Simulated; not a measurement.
**What a change does: single-point calculation on HfCS$_{2}$O**

System: HfCS$_{2}$O (slab, 5 atoms in the cell).
Method of run 1: DFT PBE+D3(BJ), scalar-relativistic, plane waves, PAW, PAW set soft_1, no spin polarisation.

Text and figures count atoms from 1; the logs count them from 0 in places.

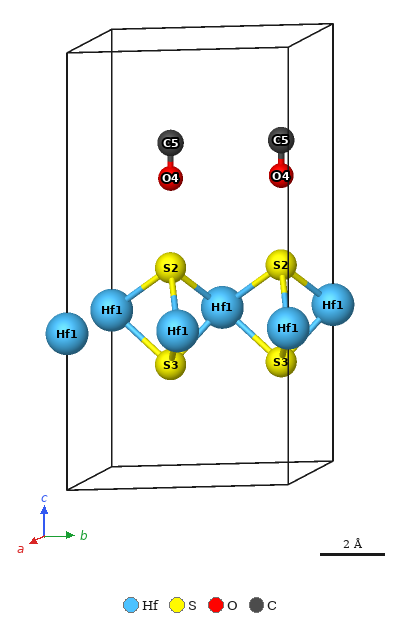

Figure 1. The structure as given in the input (ball-and-stick view of the 1 × 2 repeat of the cell, with the vacuum cut short, seen slightly off an axis; atoms are numbered from 1 in the order of the input).

Input, run 1:
```yaml
crystal:
  lattice:
    - [3.5128933307, 0.0, 0.0]
    - [-1.7564466654, 3.0422548652, 0.0]
    - [0.0, 0.0, 22.0900026297]
  atoms:
    - { symbol: Hf, position: [0.0, 0.0, 0.2521503238] }
    - { symbol: S, position: [0.3333333333, 0.6666666667, 0.3232232585] }
    - { symbol: S, position: [0.3333333333, 0.6666666667, 0.181077389] }
    - { symbol: O, position: [0.3333333333, 0.6666666667, 0.4545043655] }
    - { symbol: C, position: [0.3333333333, 0.6666666667, 0.5065641149] }
basis:
  ecutwfc: 420
kpoints:
  mp_grid: { grid: [9, 9, 1] }
hamiltonian:
  xc: pbe
  pseudopotentials: { kind: paw, paw: { folder: soft_1 } }
  dispersion: d3bj
scf:
  occupations: { method: gaussian, width: 0.05 }
output:
  forces: true
  eigenvalues: true
efield:
  axis: 3
  dipole_correction: true
  ramp_width: 0.04
```

Launched with:
```bash
dft run input.yaml --threads 1 --pin off --max-ram 3072MiB --backend cpu --events-out ev --progress --plain --runs-dir out
```

Hardware: 1 thread of Intel Xeon (Sapphire Rapids), 32 GiB of memory available, shared host.

Output, shortened to warnings, some set-up lines, iterations and results (run 1):
```
Basis set: ecut = 420 eV, 4567 PW (Γ), exchange–correlation on 48×48×300 points (8 copies of the dense FFT grid, shifted against one another)
Symmetry: 6 space group operations
k-points: 12 of 81 (time reversal used)
[...]
SCF iter   1: F=—  HF=-18349.372058 eV  |F-HF|=—  |Δ(HF+E_count)|=         —  Δρ=4.82e-2  dr2=5.77e0  ethr=3.10e-3  p=-0.000 e·Å  D=-1.03e-7 V/Å  ΔV_dip=0.00 eV  …
SCF iter   2: F=—  HF=-18348.004035 eV  |F-HF|=—  |Δ(HF+E_count)|=    1.37e0  Δρ=2.42e-2  dr2=1.25e0  ethr=3.10e-3  p=0.034 e·Å  D=2.63e-2 V/Å  ΔV_dip=-0.58 eV  …
SCF iter   3: F=—  HF=-18347.802079 eV  |F-HF|=—  |Δ(HF+E_count)|=   2.02e-1  Δρ=1.32e-2  dr2=3.85e-1  ethr=2.61e-3  p=-0.013 e·Å  D=-1.03e-2 V/Å  ΔV_dip=0.23 eV  …
SCF iter   4: F=—  HF=-18347.733178 eV  |F-HF|=—  |Δ(HF+E_count)|=   6.89e-2  Δρ=4.47e-3  dr2=3.31e-2  ethr=8.02e-4  p=-0.001 e·Å  D=-5.44e-4 V/Å  ΔV_dip=0.01 eV  …
SCF iter   5: F=—  HF=-18347.730510 eV  |F-HF|=—  |Δ(HF+E_count)|=   2.67e-3  Δρ=1.58e-3  dr2=6.77e-3  ethr=6.90e-5  p=-0.004 e·Å  D=-2.76e-3 V/Å  ΔV_dip=0.06 eV  …
SCF iter   6: F=—  HF=-18347.730261 eV  |F-HF|=—  |Δ(HF+E_count)|=   2.48e-4  Δρ=3.72e-4  dr2=1.10e-3  ethr=1.41e-5  p=-0.005 e·Å  D=-4.00e-3 V/Å  ΔV_dip=0.09 eV  …
SCF iter   7: F=—  HF=-18347.730168 eV  |F-HF|=—  |Δ(HF+E_count)|=   9.33e-5  Δρ=2.53e-4  dr2=3.63e-4  ethr=2.30e-6  p=-0.002 e·Å  D=-1.91e-3 V/Å  ΔV_dip=0.04 eV  …
SCF iter   8: F=—  HF=-18347.730174 eV  |F-HF|=—  |Δ(HF+E_count)|=   5.70e-6  Δρ=1.26e-4  dr2=5.39e-5  ethr=7.55e-7  p=-0.004 e·Å  D=-3.10e-3 V/Å  ΔV_dip=0.07 eV  …
SCF iter   9: F=—  HF=-18347.730281 eV  |F-HF|=—  |Δ(HF+E_count)|=   1.07e-4  Δρ=4.30e-5  dr2=6.23e-6  ethr=1.12e-7  p=-0.004 e·Å  D=-2.99e-3 V/Å  ΔV_dip=0.07 eV  …
SCF iter  10: F=—  HF=-18347.730283 eV  |F-HF|=—  |Δ(HF+E_count)|=   1.81e-6  Δρ=8.26e-6  dr2=3.38e-7  ethr=1.30e-8  p=-0.004 e·Å  D=-2.99e-3 V/Å  ΔV_dip=0.07 eV  …
SCF iter  11: F=-18347.730283 eV  HF=-18347.730283 eV  |F-HF|=4.16e-9  |Δ(HF+E_count)|=   4.41e-8  Δρ=1.78e-6  dr2=1.55e-8  ethr=2.08e-10  p=-0.004 e·Å  D=-2.97e-3 V/Å  …
SCF 1 converged in 11 iterations: F = -18347.730283 eV  dr2 = 1.55e-8
SCF converged after 11 iterations
Free energy (F): -18347.730283 eV
Harris-Foulkes:  -18347.730283 eV  (|F-HF|=4.16e-9)
Internal energy: -18347.730283 eV  (E = F + TS)
E sigma→0 (E₀):  -18347.730283 eV
Fermi energy:    -1.148638 eV
Dipole field:    D = -0.002946 V/Å  (p = -0.003844 e·Å, saw-weighted, corrected)
Work function:   Φ+ = 6.4213 eV   Φ− = 6.3562 eV
Levels:          The Fermi level and band energies are counted from a zero that moves with the ramp; work functions are not
--- Per-component energies (eV) ---
  E_band       = -703.664003
  E_kinetic    = 861.355430
  E_local      = -42027.803528  (includes V_loc(G=0)·N_el)
  E_nonlocal   = 208.524114
  E_hartree    = 20472.715559
  E_xc         = -557.967817
  E_vxc        = -562.462913  (∫ρ·V_xc dr)
  E_paw        = -9176.490500  (= ΣΔE_a)
  E_vpaw       = -128.554241  (= ΣTr[D̂ρ^β])
  E_aug_tail   = 0.000851  (compensation charges beyond the density's cutoff)
  E_efield     = 0.000006  (sawtooth field / dipole correction)
  E_vefield    = -0.141118  (∫n·V_field dr)
  E_ewald      = 11872.826103
  E_disp       = -0.890500  (pairwise vdW)
  E_smearing   = -0.000000  (= −TS)
  E_closure    = -0.000000  (closes the sum)
  Σ components = -18347.730283   (vs F -18347.730283, Δ=0.00e0)
--- Forces (eV/Å), atoms counted from 1 ---
  atom   1  Hf     0.00000000    -0.00000000     0.00325745
  atom   2  S      0.00000000     0.00000000    -0.37044958
  atom   3  S      0.00000000     0.00000000    -0.03109892
  atom   4  O      0.00000000     0.00000000     1.88600948
  atom   5  C     -0.00000000    -0.00000000    -1.48770892
  max |Σ_I F_I| component: 9.51e-6 eV/Å
```

For run 2 the input was changed thus:
```diff
-    - { symbol: O, position: [0.3333333333, 0.6666666667, 0.4545043655] }
-    - { symbol: C, position: [0.3333333333, 0.6666666667, 0.5065641149] }
+    - { symbol: O, position: [0.6666666667, 0.8333333333, 0.4545043655] }
+    - { symbol: C, position: [0.6666666667, 0.8333333333, 0.5065641149] }
+  write_density: true
+  write_potential: true
+  elf: true
+  volumetric_format: npy
```

Predict how the results change.

With the same functional and potentials, run 2 lies 13.4 meV per atom lower. The largest force goes from 1.886 to 1.674 eV/Å. The work function goes from 6.42 to 6.62 eV. The number of SCF iterations is the same. The irreducible k-points go from 12 to 25. On the same kind of shared host run 2 took about 2.3 times as long.

Output, shortened to warnings, some set-up lines, iterations and results (run 2):
```
Basis set: ecut = 420 eV, 4567 PW (Γ), exchange–correlation on 48×48×300 points (8 copies of the dense FFT grid, shifted against one another)
Symmetry: 2 space group operations
k-points: 25 of 81 (time reversal used)
[...]
SCF iter   1: F=—  HF=-18349.425622 eV  |F-HF|=—  |Δ(HF+E_count)|=         —  Δρ=4.81e-2  dr2=5.74e0  ethr=3.10e-3  p=-0.000 e·Å  D=-1.03e-7 V/Å  ΔV_dip=0.00 eV  …
SCF iter   2: F=—  HF=-18348.066206 eV  |F-HF|=—  |Δ(HF+E_count)|=    1.36e0  Δρ=2.41e-2  dr2=1.23e0  ethr=3.10e-3  p=0.029 e·Å  D=2.21e-2 V/Å  ΔV_dip=-0.49 eV  …
SCF iter   3: F=—  HF=-18347.867016 eV  |F-HF|=—  |Δ(HF+E_count)|=   1.99e-1  Δρ=1.32e-2  dr2=3.80e-1  ethr=2.57e-3  p=-0.021 e·Å  D=-1.62e-2 V/Å  ΔV_dip=0.36 eV  …
SCF iter   4: F=—  HF=-18347.799979 eV  |F-HF|=—  |Δ(HF+E_count)|=   6.70e-2  Δρ=4.49e-3  dr2=3.27e-2  ethr=7.91e-4  p=-0.010 e·Å  D=-7.42e-3 V/Å  ΔV_dip=0.16 eV  …
SCF iter   5: F=—  HF=-18347.797427 eV  |F-HF|=—  |Δ(HF+E_count)|=   2.55e-3  Δρ=1.58e-3  dr2=6.31e-3  ethr=6.81e-5  p=-0.015 e·Å  D=-1.15e-2 V/Å  ΔV_dip=0.25 eV  …
SCF iter   6: F=—  HF=-18347.797205 eV  |F-HF|=—  |Δ(HF+E_count)|=   2.22e-4  Δρ=3.21e-4  dr2=3.80e-4  ethr=1.32e-5  p=-0.015 e·Å  D=-1.16e-2 V/Å  ΔV_dip=0.26 eV  …
SCF iter   7: F=—  HF=-18347.797181 eV  |F-HF|=—  |Δ(HF+E_count)|=   2.36e-5  Δρ=2.00e-4  dr2=1.25e-4  ethr=7.92e-7  p=-0.015 e·Å  D=-1.13e-2 V/Å  ΔV_dip=0.25 eV  …
SCF iter   8: F=—  HF=-18347.797230 eV  |F-HF|=—  |Δ(HF+E_count)|=   4.87e-5  Δρ=1.24e-4  dr2=2.20e-4  ethr=2.60e-7  p=-0.016 e·Å  D=-1.26e-2 V/Å  ΔV_dip=0.28 eV  …
SCF iter   9: F=—  HF=-18347.797207 eV  |F-HF|=—  |Δ(HF+E_count)|=   2.25e-5  Δρ=3.70e-5  dr2=4.11e-6  ethr=2.60e-7  p=-0.016 e·Å  D=-1.19e-2 V/Å  ΔV_dip=0.26 eV  …
SCF iter  10: F=—  HF=-18347.797251 eV  |F-HF|=—  |Δ(HF+E_count)|=   4.31e-5  Δρ=9.68e-6  dr2=3.41e-7  ethr=8.56e-9  p=-0.016 e·Å  D=-1.20e-2 V/Å  ΔV_dip=0.26 eV  …
SCF iter  11: F=-18347.797251 eV  HF=-18347.797251 eV  |F-HF|=1.18e-8  |Δ(HF+E_count)|=   2.44e-8  Δρ=2.26e-6  dr2=1.60e-8  ethr=2.08e-10  p=-0.016 e·Å  D=-1.20e-2 V/Å  …
SCF 1 converged in 11 iterations: F = -18347.797251 eV  dr2 = 1.60e-8
SCF converged after 11 iterations
Free energy (F): -18347.797251 eV
Harris-Foulkes:  -18347.797251 eV  (|F-HF|=1.18e-8)
Internal energy: -18347.797251 eV  (E = F + TS)
E sigma→0 (E₀):  -18347.797251 eV
Fermi energy:    -1.244361 eV
Dipole field:    D = -0.011944 V/Å  (p = -0.015582 e·Å, saw-weighted, corrected)
Work function:   Φ+ = 6.6175 eV   Φ− = 6.3537 eV
Levels:          The Fermi level and band energies are counted from a zero that moves with the ramp; work functions are not
--- Per-component energies (eV) ---
  E_band       = -705.871034
  E_kinetic    = 861.042186
  E_local      = -42022.428905  (includes V_loc(G=0)·N_el)
  E_nonlocal   = 208.491506
  E_hartree    = 20469.239836
  E_xc         = -557.864702
  E_vxc        = -562.323620  (∫ρ·V_xc dr)
  E_paw        = -9176.486269  (= ΣΔE_a)
  E_vpaw       = -128.551992  (= ΣTr[D̂ρ^β])
  E_aug_tail   = 0.000855  (compensation charges beyond the density's cutoff)
  E_efield     = 0.000093  (sawtooth field / dipole correction)
  E_vefield    = -0.571909  (∫n·V_field dr)
  E_ewald      = 11871.099782
  E_disp       = -0.891633  (pairwise vdW)
  E_smearing   = -0.000000  (= −TS)
  E_closure    = 0.000000  (closes the sum)
  Σ components = -18347.797251   (vs F -18347.797251, Δ=0.00e0)
--- Forces (eV/Å), atoms counted from 1 ---
  atom   1  Hf    -0.00351646    -0.00203023     0.01144879
  atom   2  S     -0.08075345    -0.04662303    -0.16121709
  atom   3  S      0.00972957     0.00561737    -0.00937299
  atom   4  O      0.08745906     0.05049451     1.67122264
  atom   5  C     -0.01291914    -0.00745887    -1.51209395
  max |Σ_I F_I| component: 1.26e-5 eV/Å
```

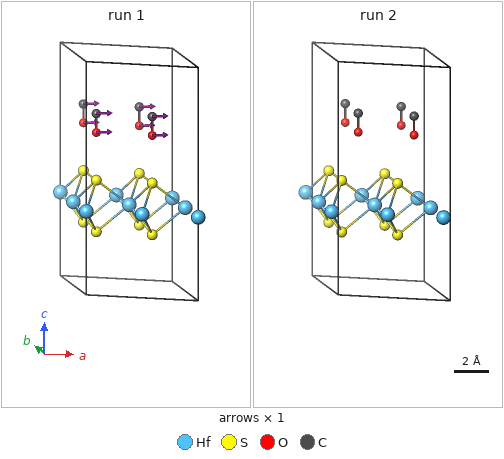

Figure 2. The two input geometries at one scale (ball-and-stick view of the 2 × 2 repeat of the cell, with the vacuum cut short, seen slightly off an axis). The pink arrows on the first give the shifts of the atoms relative to the cell, at true length. The largest moves, 1.01 Å, are those of O and C atoms. By element the largest moves are O 1.01 Å, C 1.01 Å. Hf and S stay in place. The cell doesn't change.

The two runs side by side:

```csv
quantity,run 1,run 2
outcome,converged,converged
free energy per atom (eV),−3669.5461,−3669.5595
gap on the mesh (eV),1.05,1.06
work function (eV),6.42,6.62
largest force (eV/Å),1.886,1.674
SCF iterations,11,11
irreducible k-points,12,25
plane waves at Γ,4567,4567
wall time (shared host),7.5 s,17 s
```

For both runs: Spin–orbit coupling is left out, which matters for Hf.
